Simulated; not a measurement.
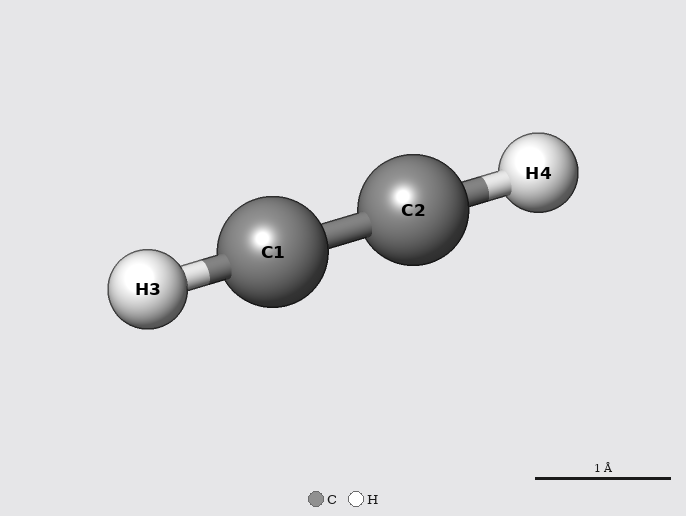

Numbered structure. The computed structure is the end point of a PBE0-D4/def2-TZVP optimisation.

Give these bond angles: C2–C1–H3.

```
   angle  degrees
C2–C1–H3    180.0
```

The PBE0-D4/def2-TZVP relaxation behind this (4 atoms in its input) took 1.1 s (wall time) on 4 threads of AMD EPYC 7R13. The host was shared with other jobs. The program was a development build.
